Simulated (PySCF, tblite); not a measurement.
**CH7O4PSi2, a cluster model of a defect: infrared bands, NMR shifts and core binding energies**

Wanted: the infrared bands, NMR shifts and core binding energies for `O=P(O)(O)O[Si]C[SiH3]`. It is drawn as: twofold Si.

Programs: tblite 0.8.0 and PySCF 2.14.0. All values are calculated, for the isolated system unless a continuum is named. Atoms count from 0, parts from 1.

## 1. Starting point

15 atoms, charge 0, multiplicity 1; geometry: distance geometry start.

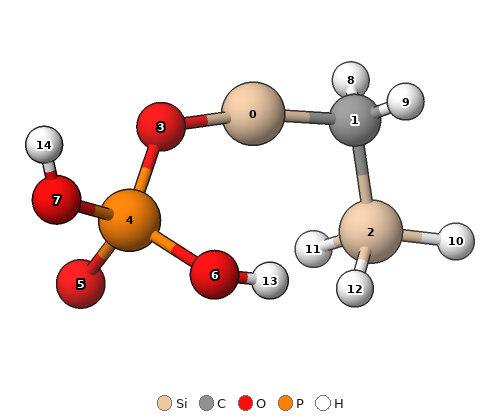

The starting geometry (silicon light orange, carbon grey, oxygen red, phosphorus orange, hydrogen white), atoms numbered.

## 2. Relaxing the cluster with GFN2-xTB

The job: settings as JSON, then the geometry in Å.

```
{"job": {"kind": "relax", "xc": "GFN2-xTB", "basis": "xTB"}, "charge": 0, "multiplicity": 1}
Si    -0.253305     0.787005     1.752609
C     -1.336148    -0.598239     2.347210
Si    -0.430722    -2.215536     2.155562
O      0.880733     1.896941     0.953922
P      2.044166     1.431101    -0.195199
O      3.408354     0.691055     0.615326
O      1.390762     0.306156    -1.309580
O      2.593982     2.837990    -1.062378
H     -1.540804    -0.448751     3.357169
H     -2.228435    -0.615634     1.801455
H     -1.338952    -3.293219     2.331582
H      0.595584    -2.303501     3.132778
H      0.145920    -2.264791     0.850768
H      0.811644    -0.444478    -1.067845
H      2.194941     3.700036    -1.004126
```

Level: GFN2-xTB geometry optimisation, gas phase.

Command:

```bash
$ OMP_NUM_THREADS=1 python cluster_run.py task.json out
```

This one command runs all jobs of the session in turn.

The log of the run:

```text
step      E/eV     max force
  0    -759.72265    7.831
  1    -761.86375    4.639
  2    -761.99001   18.021
  3    -763.20526    1.969
  4    -763.51793    1.381
  5    -763.80174    1.503
  6    -763.93475    1.250
  7    -764.09428    0.775
  8    -764.13589    0.625
  9    -764.20863    0.850
 10    -764.25433    0.977
 11    -764.32200    0.889
 12    -764.38336    0.743
 13    -764.44275    0.634
 14    -764.50370    1.001
 15    -764.56241    0.899
 16    -764.60844    0.600
 17    -764.64286    0.391
 18    -764.66812    0.583
 19    -764.68769    0.647
 20    -764.71043    0.384
 21    -764.73067    0.294
 22    -764.74498    0.437
 23    -764.76303    0.506
 24    -764.78412    0.436
 25    -764.80565    0.378
 26    -764.82688    0.545
 27    -764.84344    0.387
 28    -764.86052    0.402
 29    -764.87848    0.357
 30    -764.90029    0.478
 31    -764.91820    0.639
 32    -764.94426    0.562
 33    -764.96798    0.295
 34    -764.98831    0.238
 35    -765.00110    0.547
 36    -764.96815    1.308
 37    -765.01872    0.434
 38    -765.02640    0.378
 39    -765.04731    0.196
 40    -765.04999    0.194
 41    -765.05955    0.256
 42    -765.06386    0.256
 43    -765.07029    0.202
 44    -765.07386    0.189
 45    -765.07710    0.183
 46    -765.07983    0.182
 47    -765.08264    0.178
 48    -765.08458    0.140
 49    -765.08607    0.131
 50    -765.08760    0.187
 51    -765.08977    0.211
 52    -765.09198    0.158
 53    -765.09359    0.123
 54    -765.09484    0.111
 55    -765.09620    0.124
 56    -765.09804    0.159
 57    -765.09991    0.159
 58    -765.10122    0.106
 59    -765.10212    0.072
 60    -765.10296    0.080
 61    -765.10384    0.101
 62    -765.10478    0.102
 63    -765.10558    0.083
 64    -765.10616    0.063
 65    -765.10653    0.039
 66    -765.10681    0.055
 67    -765.10715    0.051
 68    -765.10765    0.061
 69    -765.10820    0.044
 70    -765.10847    0.040
 71    -765.10869    0.044
 72    -765.10898    0.056
 73    -765.10956    0.089
 74    -765.11050    0.104
 75    -765.11162    0.089
 76    -765.11238    0.069
 77    -765.11285    0.066
 78    -765.11334    0.073
 79    -765.11411    0.081
 80    -765.11485    0.075
 81    -765.11524    0.085
 82    -765.11548    0.033
 83    -765.11561    0.043
 84    -765.11580    0.034
 85    -765.11612    0.038
 86    -765.11664    0.047
 87    -765.11748    0.073
 88    -765.11873    0.123
 89    -765.11977    0.123
 90    -765.11491    0.635
 91    -765.12157    0.079
 92    -765.12212    0.093
 93    -765.12291    0.076
 94    -765.12330    0.084
 95    -765.12465    0.120
 96    -765.12502    0.080
 97    -765.12534    0.052
 98    -765.12616    0.059
 99    -765.12658    0.050
100    -765.12697    0.064
101    -765.12731    0.060
102    -765.12769    0.048
103    -765.12801    0.042
104    -765.12822    0.042
105    -765.12840    0.033
106    -765.12858    0.048
107    -765.12880    0.049
108    -765.12896    0.025
109    -765.12904    0.020
110    -765.12908    0.019
111    -765.12911    0.015
112    -765.12914    0.012
113    -765.12917    0.008
114    -765.12919    0.009
115    -765.12920    0.008
```

Along the way:

| step | energy from step 0 (eV) | largest force (eV/Å) |
| --- | --- | --- |
| 0 | 0.0000 | 7.8306 |
| 4 | -3.7953 | 1.3805 |
| 8 | -4.4132 | 0.6248 |
| 12 | -4.6607 | 0.7436 |
| 16 | -4.8858 | 0.5999 |
| 20 | -4.9878 | 0.3832 |
| 24 | -5.0615 | 0.4370 |
| 28 | -5.1379 | 0.4023 |
| 32 | -5.2216 | 0.5619 |
| 36 | -5.2455 | 1.3084 |
| 40 | -5.3273 | 0.1943 |
| 44 | -5.3512 | 0.1891 |
| 48 | -5.3619 | 0.1399 |
| 52 | -5.3693 | 0.1583 |
| 56 | -5.3754 | 0.1594 |
| 60 | -5.3803 | 0.0796 |
| 64 | -5.3835 | 0.0633 |
| 68 | -5.3850 | 0.0612 |
| 72 | -5.3863 | 0.0555 |
| 76 | -5.3897 | 0.0696 |
| 80 | -5.3922 | 0.0755 |
| 84 | -5.3931 | 0.0340 |
| 88 | -5.3961 | 0.1223 |
| 92 | -5.3995 | 0.0936 |
| 96 | -5.4024 | 0.0800 |
| 100 | -5.4043 | 0.0647 |
| 104 | -5.4056 | 0.0420 |
| 108 | -5.4063 | 0.0244 |
| 112 | -5.4065 | 0.0118 |
| 115 | -5.4065 | 0.0075 |

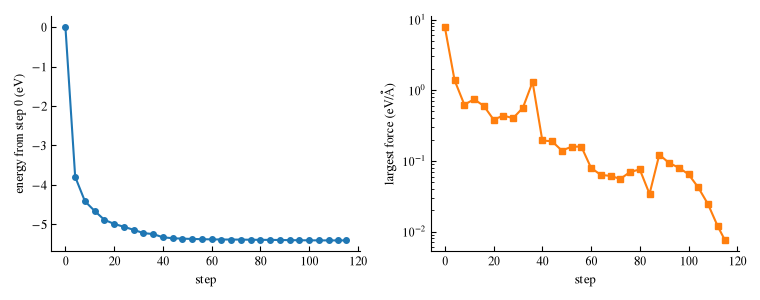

Energy and largest force along the relaxation.

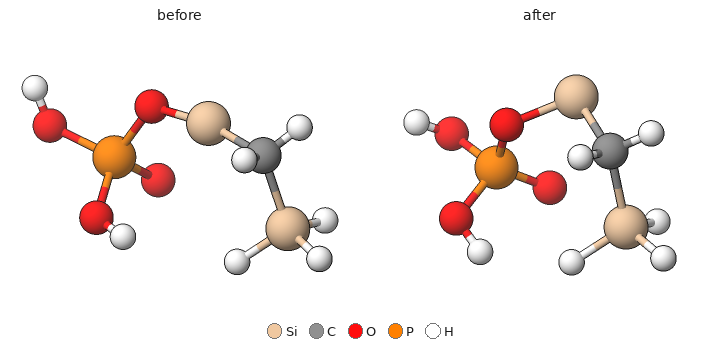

Before and after, at one scale.

Distances of close pairs at the start and the end, largest changes first:

| bond | before (Å) | after (Å) | change (Å) |
| --- | --- | --- | --- |
| P4–O5 | 1.751 | 1.459 | -0.292 |
| P4–O7 | 1.742 | 1.582 | -0.159 |
| O3–P4 | 1.700 | 1.566 | -0.134 |
| P4–O6 | 1.713 | 1.600 | -0.113 |
| Si0–O3 | 1.776 | 1.701 | -0.076 |
| C1–Si2 | 1.863 | 1.917 | +0.053 |
| Si2–H10 | 1.420 | 1.472 | +0.052 |
| Si0–C1 | 1.856 | 1.906 | +0.050 |

## 3. Harmonic vibrations: GFN2-xTB

The job: settings as JSON, then the geometry in Å.

```
{"job": {"kind": "ir", "xc": "GFN2-xTB", "basis": "xTB"}, "charge": 0, "multiplicity": 1}
Si    -0.484876     1.385619     1.330679
C     -1.513458    -0.218222     1.270467
Si    -0.467664    -1.779378     0.892302
O     -0.254947     1.593027    -0.341531
P      1.124041     1.034127    -0.829810
O      1.805397     0.149562     0.108922
O      0.766140     0.382058    -2.246721
O      1.959659     2.313245    -1.241775
H     -2.031609    -0.370962     2.218466
H     -2.289869    -0.137161     0.502581
H     -1.335832    -2.933813     1.178041
H      0.714594    -1.837234     1.738820
H     -0.158269    -1.868030    -0.544783
H      0.670265    -0.563723    -2.152154
H      1.496431     2.850886    -1.883504
```

With the program's defaults for keys left out, this is: GFN2-xTB harmonic vibrations, gas phase.

The log of the run:

```text
mode    cm-1     km/mol
  1      20.3      0.57
  2      53.7      9.55
  3      63.5      0.40
  4     101.2      2.59
  5     147.9      4.22
  6     166.8     46.06
  7     202.8      2.72
  8     239.8     44.13
  9     268.9     58.50
 10     298.3     62.07
 11     349.9     21.66
 12     369.5     30.91
 13     428.2    102.93
 14     455.5    134.15
 15     487.1     45.63
 16     513.4     10.11
 17     646.6     35.35
 18     659.0    103.30
 19     701.6    163.00
 20     746.2    193.59
 21     763.3    340.60
 22     802.2    204.61
 23     805.3     37.48
 24     823.7     71.36
 25     840.8    178.39
 26     887.0    135.85
 27     896.7    460.14
 28     908.9    717.36
 29     970.3     18.97
 30    1095.6     87.11
 31    1273.6    319.82
 32    1433.4      2.26
 33    2165.7    466.36
 34    2199.2    305.41
 35    2340.5    236.95
 36    2925.6     10.28
 37    2978.2     23.26
 38    3609.7     55.72
 39    3623.3     46.03
```

The strongest bands and the atoms that carry them:

| cm⁻¹ | km/mol | atoms |
| --- | --- | --- |
| 763 | 340.6 | C1 35 %, H11 18 %, Si2 10 % |
| 897 | 460.1 | H13 45 %, O6 17 %, H14 12 % |
| 909 | 717.4 | P4 28 %, H14 27 %, O7 24 %, O3 16 % |
| 1274 | 319.8 | O5 59 %, P4 40 % |
| 2166 | 466.4 | H12 87 % |
| 2199 | 305.4 | H10 88 % |

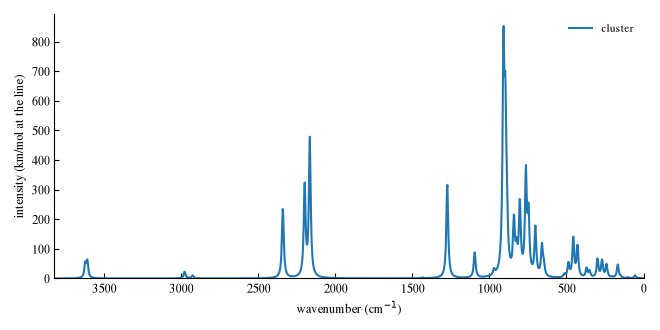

Infrared spectrum, unscaled, lines 14 cm⁻¹ wide.

## 4. NMR shieldings: PBE0/pcSseg-1

The job, as its differences from that of step 3:

```diff
@@ -1,2 +1,2 @@
-{"job": {"kind": "ir", "xc": "GFN2-xTB", "basis": "xTB"}, "charge": 0, "multiplicity": 1}
+{"job": {"kind": "nmr", "xc": "PBE0", "basis": "pcSseg-1"}, "charge": 0, "multiplicity": 1}
 Si    -0.484876     1.385619     1.330679
```

With the program's defaults for keys left out, this is: GIAO PBE0/pcSseg-1 NMR shielding, non-relativistic, gas phase.

The log of the run:

```text
coarse grid: 14648 points
cycle   1  E = -1262.4548435986  dE =  1.503e+00  |g| = 1.301e+00  |ddm| = 3.802e+00
cycle   2  E = -1262.1049561487  dE =  3.499e-01  |g| = 1.882e+00  |ddm| = 2.143e+00
cycle   3  E = -1262.7401598292  dE = -6.352e-01  |g| = 2.833e-01  |ddm| = 1.451e+00
cycle   4  E = -1262.7540329288  dE = -1.387e-02  |g| = 6.893e-02  |ddm| = 2.153e-01
cycle   5  E = -1262.7547969428  dE = -7.640e-04  |g| = 1.924e-02  |ddm| = 5.132e-02
cycle   6  E = -1262.7548559684  dE = -5.903e-05  |g| = 7.766e-03  |ddm| = 1.711e-02
cycle   7  E = -1262.7548668604  dE = -1.089e-05  |g| = 1.133e-03  |ddm| = 5.567e-03
cycle   8  E = -1262.7548671430  dE = -2.826e-07  |g| = 3.367e-04  |ddm| = 1.495e-03
final grid: 129424 points
cycle   9  E = -1262.8411034877  dE = -2.562e-05  |g| = 9.587e-03  |ddm| = 2.071e-02
cycle  10  E = -1262.8410866570  dE =  1.683e-05  |g| = 1.333e-02  |ddm| = 1.513e-02
cycle  11  E = -1262.8411198133  dE = -3.316e-05  |g| = 1.136e-03  |ddm| = 9.329e-03
cycle  12  E = -1262.8411200186  dE = -2.053e-07  |g| = 3.993e-04  |ddm| = 9.826e-04
cycle  13  E = -1262.8411200450  dE = -2.636e-08  |g| = 1.024e-04  |ddm| = 3.150e-04
cycle  14  E = -1262.8411200466  dE = -1.594e-09  |g| = 4.864e-05  |ddm| = 1.029e-04
cycle  15  E = -1262.8411200470  dE = -4.047e-10  |g| = 9.320e-06  |ddm| = 3.271e-05
converged SCF energy = -1262.8411200470

GIAO shielding tensors (ppm)
atom      isotropic    diamagn.    paramagn.     s11        s22        s33       span
  0 Si    -103.047     878.147    -981.195   -909.992    209.008    391.843   1301.836
  1 C      146.276     263.368    -117.092     87.511    154.356    196.961    109.450
  2 Si     434.287     880.897    -446.611    404.440    437.547    460.873     56.434
  3 O       91.192     406.093    -314.901    -72.338     72.502    273.412    345.751
  4 P      337.102     968.846    -631.744    262.659    288.776    459.870    197.211
  5 O      152.899     400.294    -247.395     86.431    162.096    210.168    123.737
  6 O      212.364     393.956    -181.592    152.931    193.756    290.406    137.475
  7 O      230.948     386.462    -155.514    186.077    216.955    289.811    103.734
  8 H       29.474      31.759      -2.285     27.165     27.658     33.599      6.434
  9 H       30.606      34.387      -3.781     27.557     28.373     35.889      8.333
 10 H       27.633      29.420      -1.787     23.957     25.393     33.548      9.591
 11 H       27.559      29.931      -2.372     24.365     26.507     31.805      7.440
 12 H       28.044      33.271      -5.227     23.674     29.052     31.406      7.732
 13 H       27.782      34.756      -6.975     20.098     24.593     38.654     18.556
 14 H       28.154      29.407      -1.253     20.930     23.649     39.883     18.952
```

It took 1.7 min on 1 thread of Intel Xeon at 2.50GHz, shared host; peak memory 0.91 GiB.

Shifts follow as δ = σ(reference) − σ, with reference shieldings (ppm) from runs at the same level and on the same kind of geometry: ¹H TMS 31.72, ¹³C TMS 186.9, ²⁹Si TMS 349.2, ¹⁷O H2O 336.1, ³¹P H3PO4 318.4. The references are single molecules in the gas phase, so shifts against H2O, NH3, PH3, H3PO4 or CFCl3 are not on the usual liquid scales and can be off by tens of ppm.

| atoms | environment | σ (ppm) | δ (ppm) |
| --- | --- | --- | --- |
| C1 | carbon bonded to 2 Si, 2 H | 146.3 | 40.6 |
| H11 | hydrogen on a silicon bonded to C | 27.56 | 4.16 |
| H10 | hydrogen on a silicon bonded to C | 27.63 | 4.08 |
| H13 | hydrogen on an oxygen bonded to P | 27.78 | 3.93 |
| H12 | hydrogen on a silicon bonded to C | 28.04 | 3.67 |
| H14 | hydrogen on an oxygen bonded to P | 28.15 | 3.56 |
| H8 | hydrogen on a carbon bonded to 2 Si | 29.47 | 2.24 |
| H9 | hydrogen on a carbon bonded to 2 Si | 30.61 | 1.11 |
| Si0 | silicon bonded to C, O | -103.0 | 452.2 |
| Si2 | silicon bonded to C, 3 H | 434.3 | -85.1 |
| O3 | oxygen bonded to P, Si | 91.2 | 244.9 |
| O5 | oxygen bonded to P | 152.9 | 183.2 |
| O6 | oxygen bonded to P, H | 212.4 | 123.7 |
| O7 | oxygen bonded to P, H | 230.9 | 105.1 |
| P4 | phosphorus bonded to 4 O | 337.1 | -18.7 |

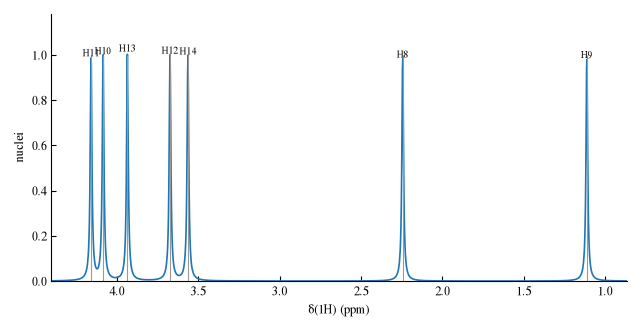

¹H lines at the computed shifts, without couplings. Lines are broadened to a width of 0.01 ppm (Lorentzian).

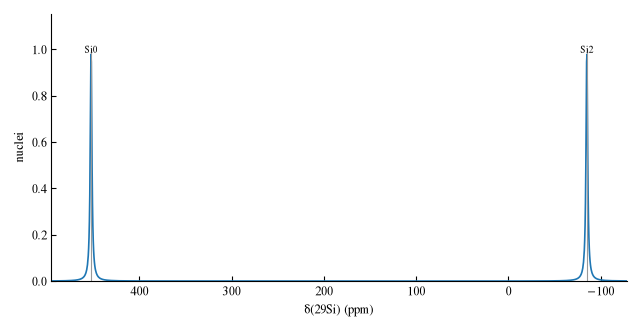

²⁹Si lines at the computed shifts, without couplings. Lines are broadened to a width of 2 ppm (Lorentzian).

Charges from the same density, by scheme (e):

| atoms | Mulliken | IAO | Hirshfeld | ESP fit |
| --- | --- | --- | --- | --- |
| Si0 | 0.67 | 0.71 | 0.29 | -0.08 |
| C1 | -0.89 | -0.84 | -0.27 | 0.18 |
| Si2 | 0.52 | 0.61 | 0.30 | 0.02 |
| O3 | -0.68 | -0.86 | -0.27 | -0.25 |
| P4 | 1.32 | 2.02 | 0.55 | 1.05 |
| O5 | -0.60 | -0.89 | -0.35 | -0.52 |
| O6 | -0.49 | -0.75 | -0.25 | -0.65 |
| O7 | -0.46 | -0.74 | -0.23 | -0.57 |

Mulliken charges:

Si0 0.67; C1 -0.89; Si2 0.52; O3 -0.68; P4 1.32; O5 -0.60; O6 -0.49; O7 -0.46; H8 0.18; H9 0.18; H10 -0.08; H11 -0.04; H12 -0.16; H13 0.27; H14 0.26

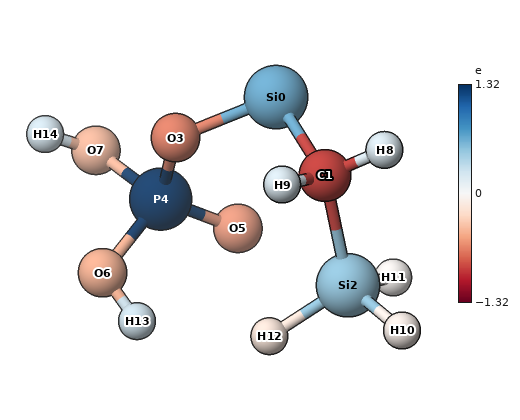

Mulliken charges, as colours on the atoms.

Mayer bond orders: Si0–C1 0.89, C1–Si2 0.88, Si0–O3 0.75, O3–P4 1.06, P4–O5 1.77, P4–O6 1.07, P4–O7 1.08.

## 5. X-ray photoelectron lines: SCAN, X2C

The job, as its differences from that of step 4:

```diff
@@ -1,2 +1,2 @@
-{"job": {"kind": "nmr", "xc": "PBE0", "basis": "pcSseg-1"}, "charge": 0, "multiplicity": 1}
+{"job": {"kind": "xps", "holes": 4}, "charge": 0, "multiplicity": 1}
 Si    -0.484876     1.385619     1.330679
```

Level: delta-SCF UKS SCAN, pcX-2 on the ionised atom, pcseg-1 elsewhere, spin-free X2C.

The log of the run:

```text
ground state, core basis on atom 0 (Si), 201 functions
  cycle   1  E = -1265.27164515  |g| = 1.28e+00
  cycle   2  E = -1264.51920582  |g| = 2.26e+00
  cycle   3  E = -1265.54017029  |g| = 4.80e-01
  cycle   4  E = -1265.58556218  |g| = 1.11e-01
  cycle   5  E = -1265.58753227  |g| = 5.09e-02
  cycle   6  E = -1265.58804649  |g| = 1.85e-02
  cycle   7  E = -1265.58811342  |g| = 5.37e-03
  cycle   8  E = -1265.58812008  |g| = 1.45e-03
  cycle   9  E = -1265.58812111  |g| = 6.77e-04
  cycle  10  E = -1265.58812272  |g| = 1.32e-04
  E(ground) = -1265.65356758 Eh
hole in Si 2p of atom 0
  cycle   1  E = -1261.27884377  |g| = 1.22e+00
  cycle   2  E = -1259.76928683  |g| = 1.65e+00
  cycle   3  E = -1261.31757463  |g| = 5.93e-01
  cycle   4  E = -1261.57550406  |g| = 2.52e-01
  cycle   5  E = -1261.56839625  |g| = 2.78e-01
  cycle   6  E = -1261.60177172  |g| = 5.74e-02
  cycle   7  E = -1261.60326969  |g| = 1.98e-02
  cycle   8  E = -1261.60343933  |g| = 7.34e-03
  cycle   9  E = -1261.60346912  |g| = 3.70e-03
  cycle  10  E = -1261.60348192  |g| = 1.82e-03
  cycle  11  E = -1261.60349526  |g| = 1.68e-03
  cycle  12  E = -1261.60350341  |g| = 1.51e-03
  cycle  13  E = -1261.60353259  |g| = 1.27e-03
  cycle  14  E = -1261.60354397  |g| = 9.39e-04
  cycle  15  E = -1261.60355148  |g| = 8.21e-04
  cycle  16  E = -1261.60355669  |g| = 6.54e-04
  cycle  17  E = -1261.60355621  |g| = 2.69e-04
  E(ion) = -1261.67917432 Eh   <S^2> = 0.7855   hole on atom = 1.003   binding energy = 108.149 eV
  2p3/2 = 107.787 eV   2p1/2 = 108.440 eV
ground state, core basis on atom 1 (C), 190 functions
  cycle   1  E = -1265.48712118  |g| = 6.30e-02
  cycle   2  E = -1265.48687631  |g| = 4.37e-02
  cycle   3  E = -1265.48712311  |g| = 3.30e-02
  cycle   4  E = -1265.48736302  |g| = 1.03e-02
  cycle   5  E = -1265.48738749  |g| = 2.09e-03
  cycle   6  E = -1265.48738703  |g| = 4.37e-04
  E(ground) = -1265.59463435 Eh
hole in C 1s of atom 1
  cycle   1  E = -1254.24941550  |g| = 1.51e+00
  cycle   2  E = -1253.42357140  |g| = 1.89e+00
  cycle   3  E = -1254.78243821  |g| = 3.62e-01
  cycle   4  E = -1254.82709295  |g| = 1.83e-01
  cycle   5  E = -1254.83814577  |g| = 8.42e-02
  cycle   6  E = -1254.84072282  |g| = 2.07e-02
  cycle   7  E = -1254.84081499  |g| = 1.46e-02
  cycle   8  E = -1254.84088733  |g| = 6.16e-03
  cycle   9  E = -1254.84090383  |g| = 1.76e-03
  cycle  10  E = -1254.84090730  |g| = 7.53e-04
  cycle  11  E = -1254.84090514  |g| = 2.67e-04
  E(ion) = -1254.94653027 Eh   <S^2> = 0.7695   hole on atom = 1.000   binding energy = 289.750 eV
ground state, core basis on atom 2 (Si), 201 functions
  cycle   1  E = -1265.58029987  |g| = 2.87e-01
  cycle   2  E = -1265.58035800  |g| = 3.54e-02
  cycle   3  E = -1265.58030158  |g| = 2.89e-02
  cycle   4  E = -1265.58044119  |g| = 1.03e-02
  cycle   5  E = -1265.58047099  |g| = 1.71e-03
  cycle   6  E = -1265.58047040  |g| = 5.44e-04
  cycle   7  E = -1265.58046989  |g| = 1.23e-04
  E(ground) = -1265.64623006 Eh
hole in Si 2p of atom 2
  cycle   1  E = -1261.31175807  |g| = 1.23e+00
  cycle   2  E = -1260.77982319  |g| = 1.30e+00
  cycle   3  E = -1261.53380526  |g| = 3.71e-01
  cycle   4  E = -1261.63160488  |g| = 1.43e-01
  cycle   5  E = -1261.63184115  |g| = 1.46e-01
  cycle   6  E = -1261.64022540  |g| = 2.61e-02
  cycle   7  E = -1261.64047327  |g| = 1.24e-02
  cycle   8  E = -1261.64052507  |g| = 3.44e-03
  cycle   9  E = -1261.64053062  |g| = 1.20e-03
  cycle  10  E = -1261.64053007  |g| = 4.09e-04
  E(ion) = -1261.71740856 Eh   <S^2> = 0.7521   hole on atom = 1.002   binding energy = 106.909 eV
  2p3/2 = 106.711 eV   2p1/2 = 107.335 eV
ground state, core basis on atom 3 (O), 190 functions
  cycle   1  E = -1265.52298518  |g| = 1.11e-01
  cycle   2  E = -1265.52050349  |g| = 1.36e-01
  cycle   3  E = -1265.52321748  |g| = 5.97e-02
  cycle   4  E = -1265.52377419  |g| = 1.90e-02
  cycle   5  E = -1265.52385265  |g| = 5.12e-03
  cycle   6  E = -1265.52386100  |g| = 8.14e-04
  cycle   7  E = -1265.52385867  |g| = 1.67e-04
  E(ground) = -1265.62726163 Eh
hole in O 1s of atom 3
  cycle   1  E = -1244.88299981  |g| = 2.24e+00
  cycle   2  E = -1243.96378653  |g| = 2.45e+00
  cycle   3  E = -1245.49697294  |g| = 7.50e-01
  cycle   4  E = -1245.55508871  |g| = 6.46e-01
  cycle   5  E = -1245.70742398  |g| = 1.89e-01
  cycle   6  E = -1245.72055639  |g| = 7.14e-02
  cycle   7  E = -1245.72250951  |g| = 8.53e-03
  cycle   8  E = -1245.72254658  |g| = 2.97e-03
  cycle   9  E = -1245.72255040  |g| = 1.60e-03
  cycle  10  E = -1245.72255166  |g| = 7.72e-04
  cycle  11  E = -1245.72255233  |g| = 2.35e-04
  E(ion) = -1245.82725538 Eh   <S^2> = 0.7639   hole on atom = 1.000   binding energy = 538.786 eV
```

Run time: 4.7 min. Hardware: 1 thread of Intel Xeon at 2.50GHz, shared host; peak memory 0.74 GiB.

The holes in one table. −ε is the ground-state orbital energy:

| hole | stands for | environment | ΔSCF (eV; 2p as the shell's mean) | −ε (eV) | ⟨S²⟩ |
| --- | --- | --- | --- | --- | --- |
| Si2p on Si0 | Si0 | silicon bonded to C, O | 108.00 | 97.2 | 0.785 |
| C1s on C1 | C1 | carbon bonded to 2 Si, 2 H | 289.75 | 273.4 | 0.770 |
| Si2p on Si2 | Si2 | silicon bonded to C, 3 H | 106.92 | 96.3 | 0.752 |
| O1s on O3 | O3 | oxygen bonded to P, Si | 538.79 | 517.6 | 0.764 |

With the spin-orbit splitting: Si0 2p3/2 107.79, 2p1/2 108.44 eV; Si2 2p3/2 106.71, 2p1/2 107.33 eV. The table gives each 2p level as the mean over the whole 2p shell (two parts 2p3/2, one part 2p1/2), which differs a little from the single hole in the log.

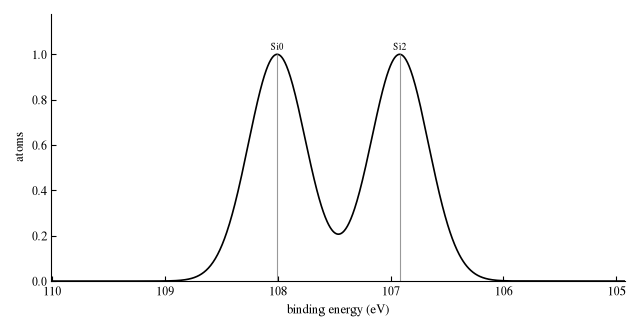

The Si2p photoelectron lines, weighted by the number of atoms. Lines are broadened to a width of 0.60 eV (Gaussian).

(Part 1 of 2 ends here.)
